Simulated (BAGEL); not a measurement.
# CH4AlFO (SMILES [CH3][Al]([OH])[F]) at B3LYP/def2-SVP (density fitting with qzvpp-jkfit)

Aim: the energy change on altering one bond length of CH4AlFO at B3LYP/def2-SVP (density fitting with qzvpp-jkfit), from 2 runs. 

The results are computed with BAGEL 1.2.2.

2 further runs of the same task are left out: 1 that didn't finish, 1 set aside as unsound or not needed.

### 1 The system as given

CH4AlFO has 8 atoms, charge 0, and is taken as a singlet. As SMILES, `[CH3][Al]([OH])[F]`. Geometry: relaxed at PBE0-D4/def2-TZVP. This is one conformer, not always the lowest.

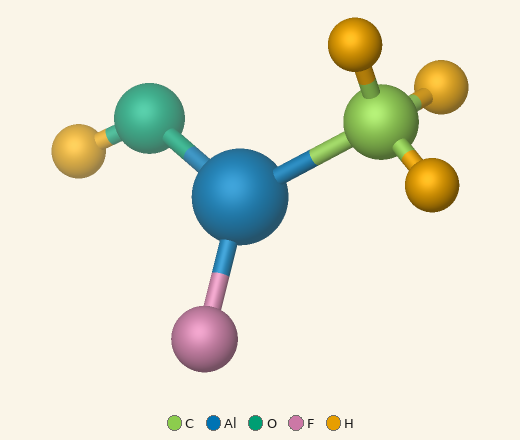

Viewed from a chosen angle; carbon green, aluminium blue, oxygen teal, fluorine pink, hydrogen amber.

### 2 A single-point energy at B3LYP/def2-SVP (density fitting with qzvpp-jkfit)

input.json

```json
{ "bagel" : [

{
  "title" : "molecule",
  "basis" : "svp",
  "df_basis" : "qzvpp-jkfit",
  "angstrom" : "true",
  "geometry" : [
    { "atom" : "C", "xyz" : [      -0.540500,       1.137000,      -0.105400 ] },
    { "atom" : "Al", "xyz" : [       0.133600,      -0.668900,      -0.198600 ] },
    { "atom" : "O", "xyz" : [       1.255200,      -1.228300,       0.933600 ] },
    { "atom" : "F", "xyz" : [      -0.366000,      -1.708800,      -1.383300 ] },
    { "atom" : "H", "xyz" : [       0.272900,       1.859000,      -0.220000 ] },
    { "atom" : "H", "xyz" : [      -0.998800,       1.329500,       0.868500 ] },
    { "atom" : "H", "xyz" : [      -1.283600,       1.335300,      -0.879800 ] },
    { "atom" : "H", "xyz" : [       1.619500,      -2.111800,       0.929100 ] }
  ]
},

{
  "title" : "ks",
  "xc_func" : "b3lyp"
},

{
  "title" : "print",
  "file" : "orbitals.molden",
  "orbitals" : "true"
}

]}
```

Launch:

```console
$ BAGEL_NUM_THREADS=1 BAGEL input.json > input.out
```

The log of the run:

```text
* using 1 threads per process

  ===============================================================
  ===============================================================

  *** Geometry ***

  { "atom" : "C", "xyz" : [     -1.021397,      2.148619,     -0.199177 ] },
  { "atom" : "Al", "xyz" : [      0.252467,     -1.264038,     -0.375300 ] },
  { "atom" : "O", "xyz" : [      2.371984,     -2.321151,      1.764248 ] },
  { "atom" : "F", "xyz" : [     -0.691640,     -3.229164,     -2.614058 ] },
  { "atom" : "H", "xyz" : [      0.515706,      3.513001,     -0.415740 ] },
  { "atom" : "H", "xyz" : [     -1.887458,      2.512391,      1.641227 ] },
  { "atom" : "H", "xyz" : [     -2.425652,      2.523351,     -1.662581 ] },
  { "atom" : "H", "xyz" : [      3.060411,     -3.990724,      1.755745 ] },

  Number of auxiliary basis functions:      429

  Since a DF basis is specified, we compute 2- and 3-index integrals:
    o Being stored without compression. Storage requirement is 0.022 GB

  Number of basis functions:       80
  Number of electrons      :       40

    * METHOD: MOLECULE                             0.14

  *** Kohn-Sham DFT ***

    * Removing 13736 points whose weight is below 1.00e-10
    * Grid points: 105512

  === Nuclear Repulsion ===
   157.1934883848

       - DIIS with orbital gradients will be used.

  === KS iteration (b3lyp / svp) ===
      0       -426.83986957          0.11272750           0.27
      1       -291.84749057          0.21164486           0.26
      2       -382.98576053          0.14516275           0.26
      3       -442.23053800          0.14758361           0.26
      4       -457.27065237          0.03916758           0.26
      5       -455.79319791          0.07249347           0.26
      6       -457.72132922          0.02196501           0.26
      7       -457.79151546          0.01814394           0.26
      8       -457.91809116          0.00491729           0.26
      9       -457.92460769          0.00268728           0.26
     10       -457.92764147          0.00061690           0.26
     11       -457.92778237          0.00003794           0.26
     12       -457.92778288          0.00001756           0.26
     13       -457.92778301          0.00000244           0.26
     14       -457.92778301          0.00000084           0.26
     15       -457.92778301          0.00000040           0.26
     16       -457.92778301          0.00000005           0.26
     17       -457.92778301          0.00000003           0.26
     18       -457.92778301          0.00000000           0.26
    * SCF iteration converged.

    * Permanent dipole moment:
           (   -0.126704,    -0.072836,    -0.196609) a.u.

    * METHOD: KS                                   5.40

    * METHOD: PRINT                                0.01

  ===============================================================
```

Wall time 5.7 s (1 thread of Arm Neoverse V2, shared host); peak memory 0.4 GiB.

### 3 The distorted shape

input.json

```json
{ "bagel": [

{
  "title": "molecule",
  "basis": "svp",
  "df_basis": "qzvpp-jkfit",
  "angstrom": true,
  "geometry": [
    { "atom": "C", "xyz": [      -0.708757,       1.220919,      -0.275247 ] },
    { "atom": "Al", "xyz": [      -0.034657,      -0.584981,      -0.368447 ] },
    { "atom": "O", "xyz": [       1.255200,      -1.228300,       0.933600 ] },
    { "atom": "F", "xyz": [      -0.534257,      -1.624881,      -1.553147 ] },
    { "atom": "H", "xyz": [       0.104643,       1.942919,      -0.389847 ] },
    { "atom": "H", "xyz": [      -1.167057,       1.413419,       0.698653 ] },
    { "atom": "H", "xyz": [      -1.451857,       1.419219,      -1.049647 ] },
    { "atom": "H", "xyz": [       1.619500,      -2.111800,       0.929100 ] }
  ]
},

{
  "title": "ks",
  "xc_func": "b3lyp"
},

{
  "title": "print",
  "file": "orbitals.molden",
  "orbitals": true
}

]}
```

Launch:

```console
$ BAGEL_NUM_THREADS=1 BAGEL input.json > input.out
```

The log of the run:

```text
* using 1 threads per process

  ===============================================================
  ===============================================================

  *** Geometry ***

  { "atom" : "C", "xyz" : [     -1.339357,      2.307203,     -0.520141 ] },
  { "atom" : "Al", "xyz" : [     -0.065492,     -1.105454,     -0.696264 ] },
  { "atom" : "O", "xyz" : [      2.371984,     -2.321151,      1.764248 ] },
  { "atom" : "F", "xyz" : [     -1.009599,     -3.070580,     -2.935022 ] },
  { "atom" : "H", "xyz" : [      0.197747,      3.671585,     -0.736704 ] },
  { "atom" : "H", "xyz" : [     -2.205418,      2.670975,      1.320263 ] },
  { "atom" : "H", "xyz" : [     -2.743612,      2.681935,     -1.983545 ] },
  { "atom" : "H", "xyz" : [      3.060411,     -3.990724,      1.755745 ] },

  Number of auxiliary basis functions:      429

  Since a DF basis is specified, we compute 2- and 3-index integrals:
    o Being stored without compression. Storage requirement is 0.022 GB

  Number of basis functions:       80
  Number of electrons      :       40

    * METHOD: MOLECULE                             0.14

  *** Kohn-Sham DFT ***

    * Removing 13408 points whose weight is below 1.00e-10
    * Grid points: 105840

  === Nuclear Repulsion ===
   150.8494656277

       - DIIS with orbital gradients will be used.

  === KS iteration (b3lyp / svp) ===
      0       -427.83430259          0.10951019           0.27
      1       -294.88734213          0.24067522           0.26
      2       -383.81656370          0.14274768           0.26
      3       -414.73931974          0.17416639           0.26
      4       -457.45155319          0.03120632           0.26
      5       -457.27128225          0.03900166           0.25
      6       -457.77926765          0.01695570           0.26
      7       -457.82220814          0.01342090           0.25
      8       -457.85444506          0.01147294           0.26
      9       -457.90628590          0.00073611           0.26
     10       -457.90651822          0.00018757           0.27
     11       -457.90653067          0.00004336           0.27
     12       -457.90653132          0.00001055           0.27
     13       -457.90653136          0.00000291           0.26
     14       -457.90653137          0.00000218           0.27
     15       -457.90653137          0.00000025           0.26
     16       -457.90653137          0.00000011           0.26
     17       -457.90653137          0.00000001           0.26
     18       -457.90653137          0.00000001           0.26
    * SCF iteration converged.

    * Permanent dipole moment:
           (    0.130331,    -0.288371,     0.016680) a.u.

    * METHOD: KS                                   5.41

    * METHOD: PRINT                                0.01

  ===============================================================
```

Wall time 6 s (1 thread of Arm Neoverse V2, shared host); peak memory 0.4 GiB.

### 4 Outcome

At B3LYP/def2-SVP (density fitting with qzvpp-jkfit):

| quantity | value |
| --- | --- |
| first shape: total energy | -457.92778 Eh |
| first shape: dipole moment | 0.62 D |
| first shape: HOMO energy | -8.55 eV |
| first shape: LUMO energy | -0.31 eV |
| first shape: HOMO–LUMO gap | 8.23 eV |
| distorted shape: total energy | -457.90653 Eh |
| distorted shape: dipole moment | 0.81 D |
| distorted shape: HOMO energy | -7.71 eV |
| distorted shape: LUMO energy | -0.68 eV |
| distorted shape: HOMO–LUMO gap | 7.03 eV |
| energy change with the Al2–O3 bond stretched from 1.689 to 1.942 Å | 0.578 eV |

What this shows: With the Al2–O3 bond stretched from 1.689 to 1.942 Å the energy rises by 0.58 eV (13.3 kcal/mol). The first shape isn't relaxed at this level, so the change isn't measured from a minimum.
